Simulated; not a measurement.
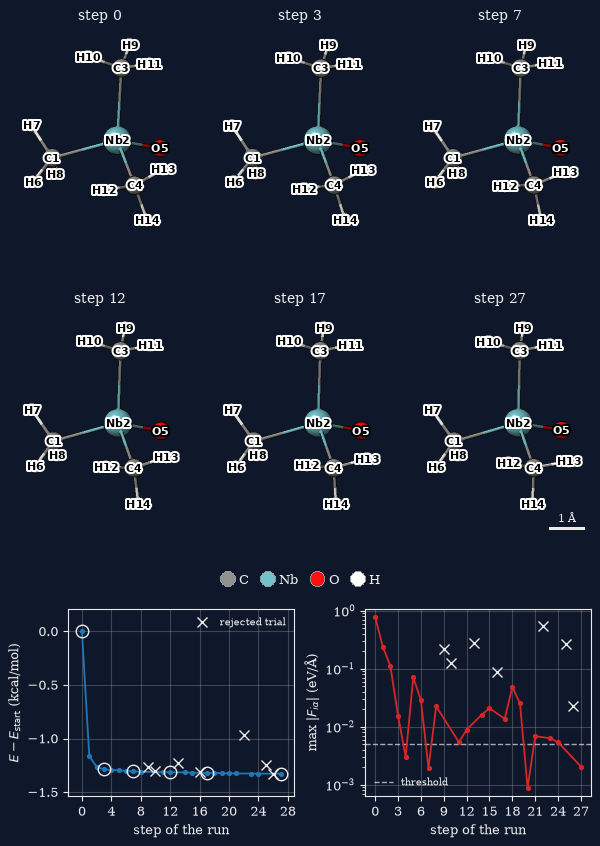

Frames of a relaxation of C3H9NbO, marked on the history of the run. Style: ball-and-stick. Shown from a free direction.

The start comes from PBE-D4/def2-SVP.

Level of theory: RKS PBE0-D4/def2-TZVP. Set-up: force threshold 0.005 eV/Å; at most 150 steps.

Q: What happens along the run?

A: The energy falls by 1.33 kcal/mol in 20 accepted moves (27 points after the start). Largest force component: 0.78 eV/Å at the start, 0.0021 eV/Å at the end. The line search rejected the trial steps at points 9, 10, 13, 16, 22, 25, 26 of the run, counted from 0. The forces were under the threshold at step 4 (counted from 0), but the run went on from there. H14 moves most after the best rigid fit: 0.42 Å. By element the largest moves are H 0.42 Å, O 0.07 Å, C 0.07 Å, Nb 0.03 Å. Among the contacts that change: Nb2–O5 1.709 → 1.689 Å, C1–H8 1.108 → 1.090 Å, C3–H10 1.114 → 1.097 Å, C1–H6 1.115 → 1.099 Å. Bond angles that change, for instance: Nb2–C4–H14 112.7° → 110.4°, Nb2–C4–H13 109.2° → 111.4°. Among other motions, groups turn about Nb2–C4 by about 25°. Cost: 2 min on 4 threads of Arm Neoverse V1, on a shared host. From step 0 to 3: H14 moves most (0.06 Å), energy −1.29 kcal/mol. From step 3 to 7: H14 moves most (0.11 Å), energy −0.02 kcal/mol. From step 7 to 12: H14 moves most (0.09 Å), energy −0.01 kcal/mol. From step 12 to 17: H14 moves most (0.07 Å), energy −0.01 kcal/mol. From step 17 to 27: H atoms move most (0.10 Å), energy −0.01 kcal/mol.
